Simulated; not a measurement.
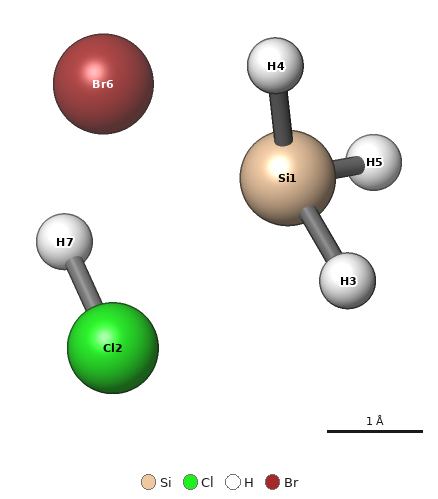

Fig. 1: The input geometry (ball-and-stick view, seen at a tilt; atoms are numbered from 1 in the order of the input). Bond lengths as drawn: Cl–H 1.47 Å and H–Si 1.50 to 1.51 Å.

## Molecular dynamics, with input and output: SiH₄BrCl (part 1 of 5)

- system: SiH₄BrCl
- method: RKS PBE/def2-SVP

It belongs to a series of runs on one base structure; here: dynamics from the highest image of the converged band. Figures and captions count atoms from 1; the log counts them from 0 in places.

## Input
```yaml
crystal:
  periodic: [false, false, false]
  atoms:
    - { symbol: Si, position_ang: [-0.210268, 0.0, -0.095837] }
    - { symbol: Cl, position_ang: [0.102076, 0.0, 2.454178] }
    - { symbol: H, position_ang: [1.290936, 0.0, 0.013101] }
    - { symbol: H, position_ang: [-0.557737, 1.274165, -0.802253] }
    - { symbol: H, position_ang: [-0.557737, -1.274165, -0.802253] }
    - { symbol: Br, position_ang: [-2.612781, 0.0, 0.926916] }
    - { symbol: H, position_ang: [-1.345689, 0.0, 2.224746] }
basis:
  gaussian: { orbitals: def2-SVP }
hamiltonian:
  xc: pbe
md:
  timestep: 0.5
  n_steps: 200
  ensemble: nve
  temperature: 300.0
  initial_velocities: maxwell_boltzmann
  seed: 10368
```

Run on 2 threads of Arm Neoverse V2, 24 GiB of memory available, shared host.

Command:
```bash
dft run input.yaml --threads 2 --pin off --max-ram 3072MiB --backend cpu --events-out ev --progress --plain --runs-dir out
```

## The program's output
```
Engine: dft, aarch64-unknown-linux-gnu
Functional definition: PBE
  parameter kappa = 0.804
  parameter beta = 0.06672455060314922
  exchange = pbe_x(kappa = kappa, mu = beta*pi^2/3)
  correlation = pbe_c(beta = beta)
968 factors; their error is unknown
mean field evaluation 1: about -90475.9746 eV, gradient 1.4e1 eV
mean field evaluation 2: about -90476.3920 eV, gradient 8.2e0 eV
mean field evaluation 4: about -90476.6529 eV, gradient 8.1e-1 eV
mean field evaluation 8: about -90476.5576 eV, gradient 4.8e-2 eV
mean field evaluation 16: about -90476.5576 eV, gradient 1.6e-5 eV
mean field -90476.55763814 eV, -3324.9521659884 hartree, gradient 1.6e-5 eV, S^2 0.000000; 0 other end points of the search recorded, 0 dependent functions left out
the calculation of the forces begins
reference -90476.55766848 eV, -3324.9521671031 hartree; 35, 35 occupied and 53, 53 virtual orbitals, 968 factors
md step     0: t =     0.00 fs  T =   300.0 K  F+E_penalty+E_count = -90476.55763814 eV  E_kin = 0.193890 eV  conserved = -90476.36374815 eV  (26 SCF iters)
these checks for a lower state are left out or cut short: starts, cluster_reference, orbital_swaps, neighbouring_geometries, increment
968 factors; their error is unknown
mean field -90476.55661322 eV, -3324.9521283231 hartree, gradient 1.1e-5 eV, S^2 0.000000; 0 other end points of the search recorded, 0 dependent functions left out
the calculation of the forces begins
reference -90476.55664358 eV, -3324.9521294387 hartree; 35, 35 occupied and 53, 53 virtual orbitals, 968 factors
md step     1: t =     0.50 fs  T =   298.4 K  F+E_penalty+E_count = -90476.55661322 eV  E_kin = 0.192872 eV  conserved = -90476.36374075 eV  (27 SCF iters)
[... from here on the SCF iterations and repeated set-up lines of each step are left out, up to the last step ...]
md step     2: t =     1.00 fs  T =   293.8 K  F+E_penalty+E_count = -90476.55358578 eV  E_kin = 0.189864 eV  conserved = -90476.36372161 eV  (27 SCF iters)
md step     3: t =     1.50 fs  T =   286.5 K  F+E_penalty+E_count = -90476.54886538 eV  E_kin = 0.185172 eV  conserved = -90476.36369356 eV  (27 SCF iters)
md step     4: t =     2.00 fs  T =   277.3 K  F+E_penalty+E_count = -90476.54290474 eV  E_kin = 0.179245 eV  conserved = -90476.36366014 eV  (27 SCF iters)
md step     5: t =     2.50 fs  T =   267.1 K  F+E_penalty+E_count = -90476.53623462 eV  E_kin = 0.172608 eV  conserved = -90476.36362649 eV  (28 SCF iters)
md step     6: t =     3.00 fs  T =   256.5 K  F+E_penalty+E_count = -90476.52939254 eV  E_kin = 0.165796 eV  conserved = -90476.36359628 eV  (27 SCF iters)
md step     7: t =     3.50 fs  T =   246.5 K  F+E_penalty+E_count = -90476.52286223 eV  E_kin = 0.159290 eV  conserved = -90476.36357253 eV  (28 SCF iters)
md step     8: t =     4.00 fs  T =   237.5 K  F+E_penalty+E_count = -90476.51702525 eV  E_kin = 0.153467 eV  conserved = -90476.36355783 eV  (27 SCF iters)
md step     9: t =     4.50 fs  T =   229.9 K  F+E_penalty+E_count = -90476.51212654 eV  E_kin = 0.148575 eV  conserved = -90476.36355187 eV  (28 SCF iters)
md step    10: t =     5.00 fs  T =   223.9 K  F+E_penalty+E_count = -90476.50826434 eV  E_kin = 0.144709 eV  conserved = -90476.36355488 eV  (27 SCF iters)
md step    11: t =     5.50 fs  T =   219.4 K  F+E_penalty+E_count = -90476.50539280 eV  E_kin = 0.141827 eV  conserved = -90476.36356532 eV  (27 SCF iters)
md step    12: t =     6.00 fs  T =   216.3 K  F+E_penalty+E_count = -90476.50334562 eV  E_kin = 0.139765 eV  conserved = -90476.36358106 eV  (27 SCF iters)
md step    13: t =     6.50 fs  T =   213.9 K  F+E_penalty+E_count = -90476.50187378 eV  E_kin = 0.138274 eV  conserved = -90476.36359972 eV  (28 SCF iters)
md step    14: t =     7.00 fs  T =   212.1 K  F+E_penalty+E_count = -90476.50069211 eV  E_kin = 0.137076 eV  conserved = -90476.36361593 eV  (28 SCF iters)
md step    15: t =     7.50 fs  T =   210.3 K  F+E_penalty+E_count = -90476.49954191 eV  E_kin = 0.135914 eV  conserved = -90476.36362806 eV  (28 SCF iters)
md step    16: t =     8.00 fs  T =   208.3 K  F+E_penalty+E_count = -90476.49824041 eV  E_kin = 0.134608 eV  conserved = -90476.36363192 eV  (29 SCF iters)
md step    17: t =     8.50 fs  T =   206.0 K  F+E_penalty+E_count = -90476.49673338 eV  E_kin = 0.133107 eV  conserved = -90476.36362630 eV  (28 SCF iters)
md step    18: t =     9.00 fs  T =   203.5 K  F+E_penalty+E_count = -90476.49512184 eV  E_kin = 0.131511 eV  conserved = -90476.36361059 eV  (25 SCF iters)
md step    19: t =     9.50 fs  T =   201.3 K  F+E_penalty+E_count = -90476.49366576 eV  E_kin = 0.130079 eV  conserved = -90476.36358672 eV  (28 SCF iters)
md step    20: t =    10.00 fs  T =   199.9 K  F+E_penalty+E_count = -90476.49275280 eV  E_kin = 0.129194 eV  conserved = -90476.36355874 eV  (28 SCF iters)
md step    21: t =    10.50 fs  T =   200.1 K  F+E_penalty+E_count = -90476.49283395 eV  E_kin = 0.129302 eV  conserved = -90476.36353175 eV  (28 SCF iters)
md step    22: t =    11.00 fs  T =   202.4 K  F+E_penalty+E_count = -90476.49433679 eV  E_kin = 0.130824 eV  conserved = -90476.36351280 eV  (27 SCF iters)
md step    23: t =    11.50 fs  T =   207.4 K  F+E_penalty+E_count = -90476.49756553 eV  E_kin = 0.134059 eV  conserved = -90476.36350664 eV  (27 SCF iters)
md step    24: t =    12.00 fs  T =   215.2 K  F+E_penalty+E_count = -90476.50261986 eV  E_kin = 0.139103 eV  conserved = -90476.36351716 eV  (27 SCF iters)
md step    25: t =    12.50 fs  T =   225.6 K  F+E_penalty+E_count = -90476.50934263 eV  E_kin = 0.145798 eV  conserved = -90476.36354422 eV  (27 SCF iters)
md step    26: t =    13.00 fs  T =   237.9 K  F+E_penalty+E_count = -90476.51731938 eV  E_kin = 0.153735 eV  conserved = -90476.36358481 eV  (27 SCF iters)
md step    27: t =    13.50 fs  T =   251.1 K  F+E_penalty+E_count = -90476.52592637 eV  E_kin = 0.162293 eV  conserved = -90476.36363318 eV  (27 SCF iters)
md step    28: t =    14.00 fs  T =   264.2 K  F+E_penalty+E_count = -90476.53441988 eV  E_kin = 0.170738 eV  conserved = -90476.36368236 eV  (27 SCF iters)
md step    29: t =    14.50 fs  T =   275.9 K  F+E_penalty+E_count = -90476.54204563 eV  E_kin = 0.178320 eV  conserved = -90476.36372533 eV  (27 SCF iters)
md step    30: t =    15.00 fs  T =   285.3 K  F+E_penalty+E_count = -90476.54814778 eV  E_kin = 0.184391 eV  conserved = -90476.36375704 eV  (27 SCF iters)
md step    31: t =    15.50 fs  T =   291.6 K  F+E_penalty+E_count = -90476.55225430 eV  E_kin = 0.188481 eV  conserved = -90476.36377325 eV  (27 SCF iters)
md step    32: t =    16.00 fs  T =   294.5 K  F+E_penalty+E_count = -90476.55413523 eV  E_kin = 0.190361 eV  conserved = -90476.36377398 eV  (27 SCF iters)
md step    33: t =    16.50 fs  T =   294.1 K  F+E_penalty+E_count = -90476.55381842 eV  E_kin = 0.190059 eV  conserved = -90476.36375964 eV  (27 SCF iters)
md step    34: t =    17.00 fs  T =   290.7 K  F+E_penalty+E_count = -90476.55157918 eV  E_kin = 0.187847 eV  conserved = -90476.36373188 eV  (27 SCF iters)
md step    35: t =    17.50 fs  T =   285.0 K  F+E_penalty+E_count = -90476.54790595 eV  E_kin = 0.184211 eV  conserved = -90476.36369460 eV  (27 SCF iters)
md step    36: t =    18.00 fs  T =   278.2 K  F+E_penalty+E_count = -90476.54344499 eV  E_kin = 0.179795 eV  conserved = -90476.36365027 eV  (27 SCF iters)
md step    37: t =    18.50 fs  T =   271.3 K  F+E_penalty+E_count = -90476.53894271 eV  E_kin = 0.175339 eV  conserved = -90476.36360394 eV  (25 SCF iters)
md step    38: t =    19.00 fs  T =   265.5 K  F+E_penalty+E_count = -90476.53517354 eV  E_kin = 0.171614 eV  conserved = -90476.36355980 eV  (27 SCF iters)
md step    39: t =    19.50 fs  T =   262.0 K  F+E_penalty+E_count = -90476.53286783 eV  E_kin = 0.169345 eV  conserved = -90476.36352265 eV  (27 SCF iters)
md step    40: t =    20.00 fs  T =   261.7 K  F+E_penalty+E_count = -90476.53263520 eV  E_kin = 0.169138 eV  conserved = -90476.36349706 eV  (27 SCF iters)
md step    41: t =    20.50 fs  T =   265.2 K  F+E_penalty+E_count = -90476.53489161 eV  E_kin = 0.171405 eV  conserved = -90476.36348701 eV  (27 SCF iters)
md step    42: t =    21.00 fs  T =   272.8 K  F+E_penalty+E_count = -90476.53979877 eV  E_kin = 0.176304 eV  conserved = -90476.36349467 eV  (27 SCF iters)
md step    43: t =    21.50 fs  T =   284.2 K  F+E_penalty+E_count = -90476.54723068 eV  E_kin = 0.183710 eV  conserved = -90476.36352038 eV  (27 SCF iters)
md step    44: t =    22.00 fs  T =   299.0 K  F+E_penalty+E_count = -90476.55677659 eV  E_kin = 0.193216 eV  conserved = -90476.36356018 eV  (27 SCF iters)
md step    45: t =    22.50 fs  T =   315.9 K  F+E_penalty+E_count = -90476.56779574 eV  E_kin = 0.204186 eV  conserved = -90476.36360945 eV  (27 SCF iters)
md step    46: t =    23.00 fs  T =   334.0 K  F+E_penalty+E_count = -90476.57950791 eV  E_kin = 0.215849 eV  conserved = -90476.36365900 eV  (27 SCF iters)
md step    47: t =    23.50 fs  T =   351.9 K  F+E_penalty+E_count = -90476.59112406 eV  E_kin = 0.227422 eV  conserved = -90476.36370212 eV  (27 SCF iters)
md step    48: t =    24.00 fs  T =   368.6 K  F+E_penalty+E_count = -90476.60197137 eV  E_kin = 0.238241 eV  conserved = -90476.36372994 eV  (27 SCF iters)
md step    49: t =    24.50 fs  T =   383.5 K  F+E_penalty+E_count = -90476.61160896 eV  E_kin = 0.247870 eV  conserved = -90476.36373890 eV  (27 SCF iters)
md step    50: t =    25.00 fs  T =   396.3 K  F+E_penalty+E_count = -90476.61988952 eV  E_kin = 0.256161 eV  conserved = -90476.36372867 eV  (27 SCF iters)
md step    51: t =    25.50 fs  T =   407.3 K  F+E_penalty+E_count = -90476.62696479 eV  E_kin = 0.263262 eV  conserved = -90476.36370286 eV  (27 SCF iters)
md step    52: t =    26.00 fs  T =   417.1 K  F+E_penalty+E_count = -90476.63322991 eV  E_kin = 0.269562 eV  conserved = -90476.36366796 eV  (27 SCF iters)
md step    53: t =    26.50 fs  T =   426.4 K  F+E_penalty+E_count = -90476.63922255 eV  E_kin = 0.275590 eV  conserved = -90476.36363225 eV  (27 SCF iters)
md step    54: t =    27.00 fs  T =   436.2 K  F+E_penalty+E_count = -90476.64549957 eV  E_kin = 0.281897 eV  conserved = -90476.36360237 eV  (27 SCF iters)
md step    55: t =    27.50 fs  T =   447.1 K  F+E_penalty+E_count = -90476.65252761 eV  E_kin = 0.288944 eV  conserved = -90476.36358328 eV  (27 SCF iters)
md step    56: t =    28.00 fs  T =   459.6 K  F+E_penalty+E_count = -90476.66060830 eV  E_kin = 0.297032 eV  conserved = -90476.36357623 eV  (25 SCF iters)
md step    57: t =    28.50 fs  T =   473.9 K  F+E_penalty+E_count = -90476.66985813 eV  E_kin = 0.306279 eV  conserved = -90476.36357896 eV  (27 SCF iters)
md step    58: t =    29.00 fs  T =   489.9 K  F+E_penalty+E_count = -90476.68024087 eV  E_kin = 0.316654 eV  conserved = -90476.36358692 eV  (27 SCF iters)
md step    59: t =    29.50 fs  T =   507.6 K  F+E_penalty+E_count = -90476.69163717 eV  E_kin = 0.328042 eV  conserved = -90476.36359516 eV  (27 SCF iters)
md step    60: t =    30.00 fs  T =   526.6 K  F+E_penalty+E_count = -90476.70392485 eV  E_kin = 0.340326 eV  conserved = -90476.36359842 eV  (27 SCF iters)
md step    61: t =    30.50 fs  T =   546.9 K  F+E_penalty+E_count = -90476.71704967 eV  E_kin = 0.353455 eV  conserved = -90476.36359456 eV  (27 SCF iters)
md step    62: t =    31.00 fs  T =   568.6 K  F+E_penalty+E_count = -90476.73106076 eV  E_kin = 0.367476 eV  conserved = -90476.36358479 eV  (27 SCF iters)
md step    63: t =    31.50 fs  T =   591.9 K  F+E_penalty+E_count = -90476.74610216 eV  E_kin = 0.382531 eV  conserved = -90476.36357153 eV  (27 SCF iters)
md step    64: t =    32.00 fs  T =   617.1 K  F+E_penalty+E_count = -90476.76236887 eV  E_kin = 0.398807 eV  conserved = -90476.36356184 eV  (27 SCF iters)
md step    65: t =    32.50 fs  T =   644.4 K  F+E_penalty+E_count = -90476.78002087 eV  E_kin = 0.416460 eV  conserved = -90476.36356044 eV  (27 SCF iters)
md step    66: t =    33.00 fs  T =   673.9 K  F+E_penalty+E_count = -90476.79909287 eV  E_kin = 0.435518 eV  conserved = -90476.36357500 eV  (27 SCF iters)
md step    67: t =    33.50 fs  T =   705.2 K  F+E_penalty+E_count = -90476.81939405 eV  E_kin = 0.455785 eV  conserved = -90476.36360901 eV  (27 SCF iters)
md step    68: t =    34.00 fs  T =   737.7 K  F+E_penalty+E_count = -90476.84044416 eV  E_kin = 0.476779 eV  conserved = -90476.36366521 eV  (27 SCF iters)
md step    69: t =    34.50 fs  T =   770.1 K  F+E_penalty+E_count = -90476.86145122 eV  E_kin = 0.497711 eV  conserved = -90476.36374045 eV  (27 SCF iters)
md step    70: t =    35.00 fs  T =   800.8 K  F+E_penalty+E_count = -90476.88136997 eV  E_kin = 0.517545 eV  conserved = -90476.36382449 eV  (27 SCF iters)
md step    71: t =    35.50 fs  T =   828.0 K  F+E_penalty+E_count = -90476.89905930 eV  E_kin = 0.535159 eV  conserved = -90476.36390074 eV  (27 SCF iters)
md step    72: t =    36.00 fs  T =   850.4 K  F+E_penalty+E_count = -90476.91353986 eV  E_kin = 0.549592 eV  conserved = -90476.36394746 eV  (27 SCF iters)
md step    73: t =    36.50 fs  T =   867.1 K  F+E_penalty+E_count = -90476.92432229 eV  E_kin = 0.560379 eV  conserved = -90476.36394368 eV  (27 SCF iters)
md step    74: t =    37.00 fs  T =   878.6 K  F+E_penalty+E_count = -90476.93171463 eV  E_kin = 0.567839 eV  conserved = -90476.36387526 eV  (27 SCF iters)
md step    75: t =    37.50 fs  T =   886.9 K  F+E_penalty+E_count = -90476.93698400 eV  E_kin = 0.573232 eV  conserved = -90476.36375162 eV  (25 SCF iters)
md step    76: t =    38.00 fs  T =   895.3 K  F+E_penalty+E_count = -90476.94220578 eV  E_kin = 0.578602 eV  conserved = -90476.36360334 eV  (27 SCF iters)
md step    77: t =    38.50 fs  T =   907.1 K  F+E_penalty+E_count = -90476.94976680 eV  E_kin = 0.586286 eV  conserved = -90476.36348075 eV  (27 SCF iters)
md step    78: t =    39.00 fs  T =   925.5 K  F+E_penalty+E_count = -90476.96161288 eV  E_kin = 0.598183 eV  conserved = -90476.36343037 eV  (27 SCF iters)
md step    79: t =    39.50 fs  T =   951.7 K  F+E_penalty+E_count = -90476.97854560 eV  E_kin = 0.615071 eV  conserved = -90476.36347469 eV  (27 SCF iters)
md step    80: t =    40.00 fs  T =   984.5 K  F+E_penalty+E_count = -90476.99989095 eV  E_kin = 0.636291 eV  conserved = -90476.36359950 eV  (27 SCF iters)
md step    81: t =    40.50 fs  T =  1021.1 K  F+E_penalty+E_count = -90477.02371636 eV  E_kin = 0.659955 eV  conserved = -90476.36376113 eV  (27 SCF iters)
md step    82: t =    41.00 fs  T =  1057.7 K  F+E_penalty+E_count = -90477.04749018 eV  E_kin = 0.683582 eV  conserved = -90476.36390780 eV  (27 SCF iters)
md step    83: t =    41.50 fs  T =  1090.6 K  F+E_penalty+E_count = -90477.06887179 eV  E_kin = 0.704871 eV  conserved = -90476.36400119 eV  (27 SCF iters)
md step    84: t =    42.00 fs  T =  1117.6 K  F+E_penalty+E_count = -90477.08631228 eV  E_kin = 0.722285 eV  conserved = -90476.36402706 eV  (27 SCF iters)
md step    85: t =    42.50 fs  T =  1137.7 K  F+E_penalty+E_count = -90477.09929989 eV  E_kin = 0.735308 eV  conserved = -90476.36399234 eV  (27 SCF iters)
md step    86: t =    43.00 fs  T =  1151.7 K  F+E_penalty+E_count = -90477.10827593 eV  E_kin = 0.744359 eV  conserved = -90476.36391653 eV  (27 SCF iters)
md step    87: t =    43.50 fs  T =  1161.3 K  F+E_penalty+E_count = -90477.11435198 eV  E_kin = 0.750530 eV  conserved = -90476.36382168 eV  (27 SCF iters)
md step    88: t =    44.00 fs  T =  1168.6 K  F+E_penalty+E_count = -90477.11897538 eV  E_kin = 0.755249 eV  conserved = -90476.36372604 eV  (27 SCF iters)
md step    89: t =    44.50 fs  T =  1175.9 K  F+E_penalty+E_count = -90477.12363956 eV  E_kin = 0.759998 eV  conserved = -90476.36364199 eV  (27 SCF iters)
md step    90: t =    45.00 fs  T =  1185.4 K  F+E_penalty+E_count = -90477.12967509 eV  E_kin = 0.766097 eV  conserved = -90476.36357768 eV  (27 SCF iters)
md step    91: t =    45.50 fs  T =  1198.5 K  F+E_penalty+E_count = -90477.13811058 eV  E_kin = 0.774572 eV  conserved = -90476.36353872 eV  (27 SCF iters)
md step    92: t =    46.00 fs  T =  1216.2 K  F+E_penalty+E_count = -90477.14957763 eV  E_kin = 0.786049 eV  conserved = -90476.36352898 eV  (27 SCF iters)
md step    93: t =    46.50 fs  T =  1238.9 K  F+E_penalty+E_count = -90477.16423896 eV  E_kin = 0.800686 eV  conserved = -90476.36355258 eV  (27 SCF iters)
md step    94: t =    47.00 fs  T =  1265.8 K  F+E_penalty+E_count = -90477.18172704 eV  E_kin = 0.818114 eV  conserved = -90476.36361263 eV  (25 SCF iters)
md step    95: t =    47.50 fs  T =  1295.7 K  F+E_penalty+E_count = -90477.20110739 eV  E_kin = 0.837399 eV  conserved = -90476.36370846 eV  (27 SCF iters)
md step    96: t =    48.00 fs  T =  1326.1 K  F+E_penalty+E_count = -90477.22090003 eV  E_kin = 0.857066 eV  conserved = -90476.36383389 eV  (27 SCF iters)
md step    97: t =    48.50 fs  T =  1354.2 K  F+E_penalty+E_count = -90477.23920198 eV  E_kin = 0.875229 eV  conserved = -90476.36397293 eV  (27 SCF iters)
md step    98: t =    49.00 fs  T =  1376.9 K  F+E_penalty+E_count = -90477.25396009 eV  E_kin = 0.889864 eV  conserved = -90476.36409625 eV  (27 SCF iters)
md step    99: t =    49.50 fs  T =  1391.4 K  F+E_penalty+E_count = -90477.26342097 eV  E_kin = 0.899254 eV  conserved = -90476.36416717 eV  (27 SCF iters)
md step   100: t =    50.00 fs  T =  1396.5 K  F+E_penalty+E_count = -90477.26669986 eV  E_kin = 0.902552 eV  conserved = -90476.36414817 eV  (27 SCF iters)
md step   101: t =    50.50 fs  T =  1393.0 K  F+E_penalty+E_count = -90477.26432560 eV  E_kin = 0.900305 eV  conserved = -90476.36402043 eV  (27 SCF iters)
md step   102: t =    51.00 fs  T =  1384.3 K  F+E_penalty+E_count = -90477.25848957 eV  E_kin = 0.894688 eV  conserved = -90476.36380149 eV  (27 SCF iters)
md step   103: t =    51.50 fs  T =  1375.8 K  F+E_penalty+E_count = -90477.25272660 eV  E_kin = 0.889172 eV  conserved = -90476.36355442 eV  (27 SCF iters)
md step   104: t =    52.00 fs  T =  1373.3 K  F+E_penalty+E_count = -90477.25092355 eV  E_kin = 0.887552 eV  conserved = -90476.36337125 eV  (26 SCF iters)
md step   105: t =    52.50 fs  T =  1381.1 K  F+E_penalty+E_count = -90477.25592089 eV  E_kin = 0.892590 eV  conserved = -90476.36333097 eV  (27 SCF iters)
md step   106: t =    53.00 fs  T =  1400.1 K  F+E_penalty+E_count = -90477.26832660 eV  E_kin = 0.904869 eV  conserved = -90476.36345736 eV  (27 SCF iters)
md step   107: t =    53.50 fs  T =  1427.3 K  F+E_penalty+E_count = -90477.28617558 eV  E_kin = 0.922473 eV  conserved = -90476.36370283 eV  (27 SCF iters)
md step   108: t =    54.00 fs  T =  1457.0 K  F+E_penalty+E_count = -90477.30565308 eV  E_kin = 0.941680 eV  conserved = -90476.36397295 eV  (27 SCF iters)
md step   109: t =    54.50 fs  T =  1482.8 K  F+E_penalty+E_count = -90477.32251248 eV  E_kin = 0.958337 eV  conserved = -90476.36417589 eV  (27 SCF iters)
md step   110: t =    55.00 fs  T =  1499.7 K  F+E_penalty+E_count = -90477.33348839 eV  E_kin = 0.969231 eV  conserved = -90476.36425719 eV  (27 SCF iters)
md step   111: t =    55.50 fs  T =  1505.4 K  F+E_penalty+E_count = -90477.33715591 eV  E_kin = 0.972944 eV  conserved = -90476.36421156 eV  (27 SCF iters)
md step   112: t =    56.00 fs  T =  1500.8 K  F+E_penalty+E_count = -90477.33405953 eV  E_kin = 0.969990 eV  conserved = -90476.36406940 eV  (27 SCF iters)
md step   113: t =    56.50 fs  T =  1489.1 K  F+E_penalty+E_count = -90477.32628176 eV  E_kin = 0.962405 eV  conserved = -90476.36387699 eV  (24 SCF iters)
md step   114: t =    57.00 fs  T =  1474.7 K  F+E_penalty+E_count = -90477.31674655 eV  E_kin = 0.953067 eV  conserved = -90476.36367931 eV  (27 SCF iters)
```

The PBE/def2-SVP dynamics run behind this (7 atoms in its input) needed 3.9 min of wall time on 2 threads of Arm Neoverse V2. The machine was shared with other jobs. The program was a development build.
